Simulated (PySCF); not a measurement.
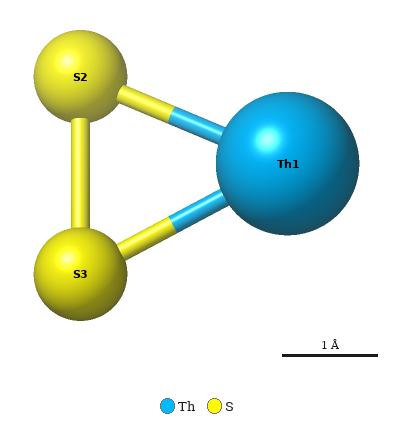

**Figure 1.** The structure (ball-and-stick view, seen at a tilt; atoms are numbered from 1 in the order of the input). Sticks mark near contacts. Bond lengths as drawn: S–S 2.17 Å and S–Th 2.47 Å.

# ThS2 (charge +2): single-point calculation

- system: ThS2, charge +2
- method: RKS PBE, Th Stuttgart RSC 1997 with ECP60, S def2-SVP; non-relativistic Hamiltonian with a scalar-relativistic core potential; density fitting (PySCF 2.14.0)

It belongs to a series of runs on one base structure; here: finer grid at the relaxed geometry.

The input
```python
mol = gto.M(atom='''
Th    -0.00000    -0.00000    -0.34568
S      1.08622    -0.00000     1.87506
S     -1.08622     0.00000     1.87506''',
    basis={'Th': 'Stuttgart RSC 1997', 'S': 'def2-SVP'},
    ecp={'Th': 'Stuttgart RSC 1997'},
    charge=2, spin=0)
mf = dft.RKS(mol, xc='PBE')
mf.grids.atom_grid = (75, 302)  # f atoms: at least (60, 302), unpruned
mf = mf.density_fit()  # Th AutoAux, S def2-universal-JKFIT
mf.conv_tol = 1e-09; mf.max_cycle = 55
mf.kernel(dm0)
```

The script is an equivalent of the set-up of the self-consistent field. The run itself was carried out by a driver, which started from the orbitals of the step before it where there was one and computed the further properties.

Launched with:
```bash
OMP_NUM_THREADS=2 python <driver script>
```

The program's output
```
init E= -1202.81660971713
  HOMO = -0.589687725159282  LUMO = -0.535111201912214  gap/eV = 1.48510
cycle= 1 E= -1202.81660967205  delta_E= 4.51e-08  |g|= 0.000492  |ddm|= 0.00879
  HOMO = -0.589699491693596  LUMO = -0.534960216812274  gap/eV = 1.48953
cycle= 2 E= -1202.81660817423  delta_E= 1.5e-06  |g|= 0.00227  |ddm|= 0.00375
  HOMO = -0.58968762433852  LUMO = -0.535091356816182  gap/eV = 1.48564
cycle= 3 E= -1202.81660972203  delta_E= -1.55e-06  |g|= 0.000263  |ddm|= 0.0032
  HOMO = -0.589688913894976  LUMO = -0.535084082169552  gap/eV = 1.48587
cycle= 4 E= -1202.81660974542  delta_E= -2.34e-08  |g|= 1.7e-05  |ddm|= 0.000314
  HOMO = -0.589689402808377  LUMO = -0.535084403378594  gap/eV = 1.48588
cycle= 5 E= -1202.81660974552  delta_E= -9.89e-11  |g|= 1.19e-06  |ddm|= 7.3e-05
  HOMO = -0.589689207194061  LUMO = -0.535084334096036  gap/eV = 1.48587
Extra cycle  E= -1202.81660974552  delta_E=    0  |g|= 1.88e-06  |ddm|= 8.41e-06
converged SCF energy = -1202.81660974552
```

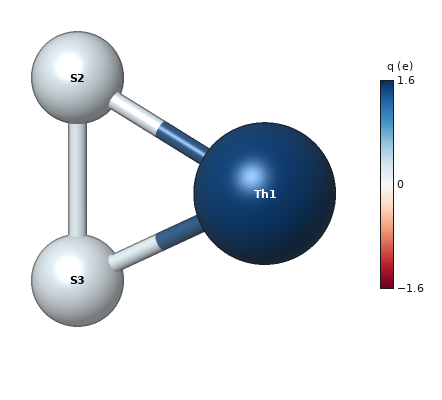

**Figure 2.** Mulliken charges, as the colour of each atom (ball-and-stick view, seen at a tilt; atoms are numbered from 1 in the order of the input). By element: Th +1.50 and S +0.25 e.

Key numbers

- outcome: converged
- total energy: −1202.816610 hartree
- HOMO: −16.05 eV
- LUMO: −14.56 eV
- largest force (length of the vector): 0.011 eV/Å
- hardware: 2 threads of Arm Neoverse V2, 24 GiB of memory available, shared host
- wall time: 12 s (CPU time 24 s)
- peak memory: 0.93 GiB
